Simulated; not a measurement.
# Band structure of 1T-MnSe₂ 3 layers by spin

1T-MnSe₂ 3 layers; a = 3.440 Å in the plane. Calculated with the PBE functional (a plane-wave cutoff of 420 eV and 18 × 18 × 1 k-points). The cell of 9 atoms carries a moment of 8.14 μB. Zero is the Fermi level, the same for both spins.

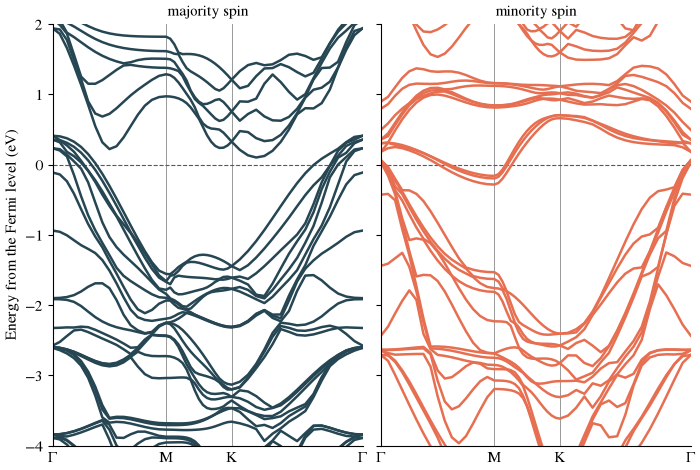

Six majority bands cross the Fermi level. Nine minority bands cross the Fermi level. The bands are those of this one magnetic state; whether another order of the moments lies lower isn't tested here. The run leaves out spin–orbit coupling, which splits some of these bands by up to a few tenths of an eV.

Run time: 5.3 min on 4 threads of Arm Neoverse N1, shared host (SCF, bands and DOS, PBE-D3(BJ), spin-polarised, MnSe2, 9 atoms, k-mesh 18×18×1, cutoff 420 eV).
